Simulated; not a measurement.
**C2H8N2O2W: density, localisation and related maps**

The calculation's input:

```
crystal:
  periodic: [false, false, false]
  atoms:
    - {symbol: W, position_ang: [-0.910975, -0.064826, -0.643313]}
    - {symbol: N, position_ang: [-0.927316, -0.053478, 1.128274]}
    - {symbol: C, position_ang: [-0.488090, 0.028434, 2.479394]}
    - {symbol: H, position_ang: [-0.901301, 0.932900, 2.981160]}
    - {symbol: H, position_ang: [-0.831837, -0.854831, 3.063864]}
    - {symbol: H, position_ang: [0.621667, 0.073015, 2.565331]}
    - {symbol: N, position_ang: [0.748625, 0.041344, -1.254443]}
    - {symbol: C, position_ang: [2.170317, 0.090998, -1.291340]}
    - {symbol: H, position_ang: [2.590006, -0.811147, -1.792329]}
    - {symbol: H, position_ang: [2.523026, 0.977463, -1.866037]}
    - {symbol: H, position_ang: [2.621621, 0.152182, -0.274270]}
    - {symbol: O, position_ang: [-1.876333, 1.506459, -1.221256]}
    - {symbol: H, position_ang: [-1.543278, 2.027609, -1.973641]}
    - {symbol: O, position_ang: [-1.623780, -1.755125, -1.250903]}
    - {symbol: H, position_ang: [-2.172333, -2.290986, -0.650483]}
basis:
  gaussian: {orbitals: def2-TZVP, initial_orbitals: start.molden}
hamiltonian: {xc: pbe0, dispersion: d4}
scf: {omitted_lower_state_checks: [starts]}
output: {forces: true, orbitals: {seedname: orbitals}}
```

Run with:

```sh
dft run in.yaml --threads 4 --pin off --events-out ev --progress --plain --max-ram 4787MiB
```

Geometry: PBE-D4/def2-SVP; core potentials replace the inner electrons of W; not at a stationary point (largest force 1.1 eV/Å).

Method: RKS PBE0-D4/def2-TZVP.

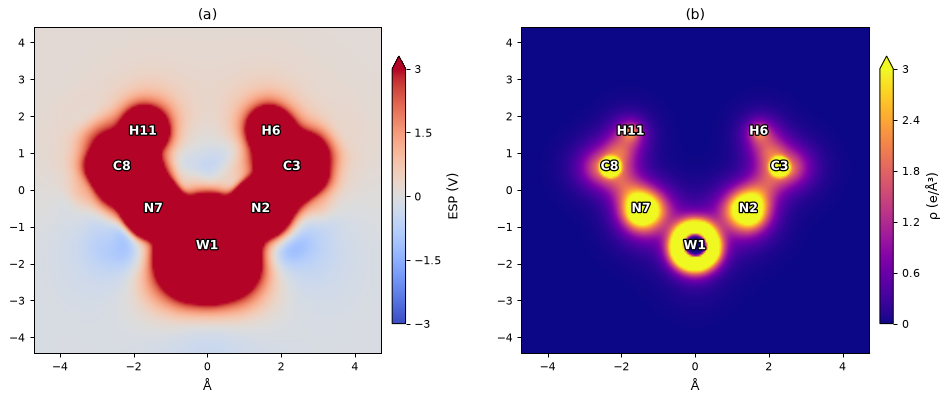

Figure 1. (a) electrostatic potential; (b) electron density on the plane of atoms N7, C8 and H11.

> Read the bonding off the picture.

- The plane passes through W, N, C and H nuclei.
- C–N (1.42 Å): ρ at the midpoint is about 2 e/Å³.
- W–N (1.77 Å): ρ is about 1.5 e/Å³ halfway.
- C–H (1.11 Å): the density is about 1.9 e/Å³ at the midpoint.
- In this plane, outside the dense part of the molecule, the potential is most negative (−1.2 V) near N2 and N7.

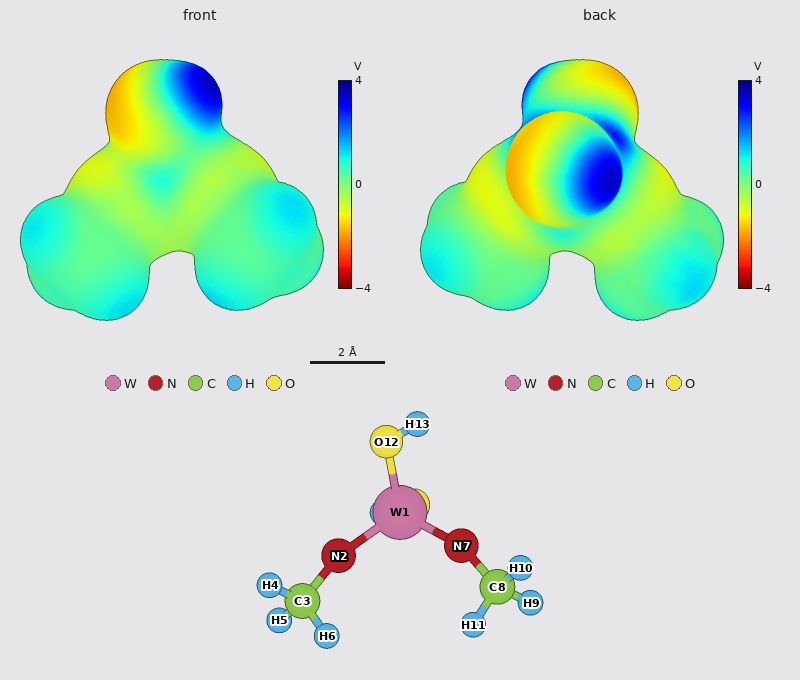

Figure 2. The electrostatic potential painted on the density surface at 0.004 e/bohr³, seen from the front and from behind; the colour scale runs from red (negative) to blue (positive). The bare structure is drawn below in the same view.

> Where is the surface potential most negative and most positive?

The most negative region (about −1.7 V) lies over O12 and O14, the most positive (about +3.4 V) over H13 and H15.

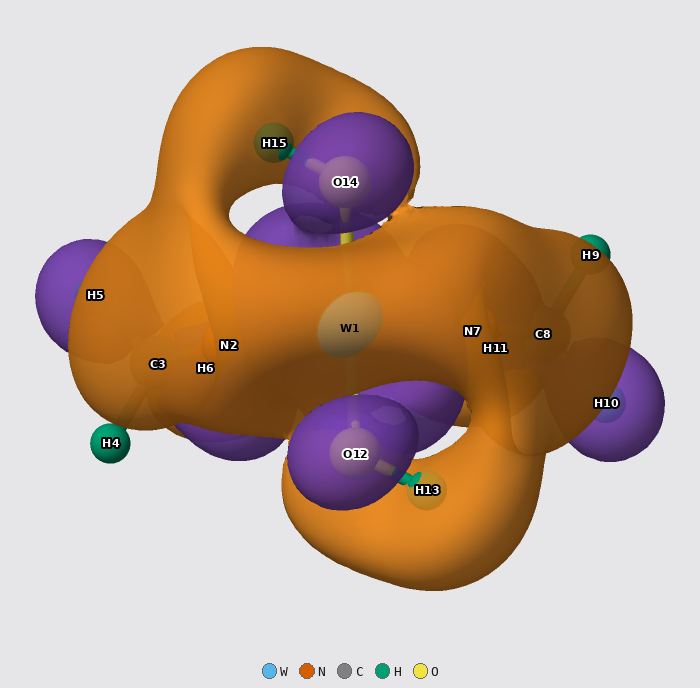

Figure 3. The LUMO at ±0.04 Å⁻³ᐟ² (orange and purple are the two phases), seen from one side.

> What is the character of this orbital?

Its weight (Hirshfeld) is mainly on W1 (about 55 %), N2 (about 10 %), N7 (about 10 %), O12 (about 5 %) and O14 (about 5 %). Its energy is −0.54 eV.

Run time: the PBE0-D4/def2-TZVP single point behind this (15 atoms in its input) needed 6.5 s on 4 threads of Arm Neoverse V2. The host was shared, and the program was a development build.
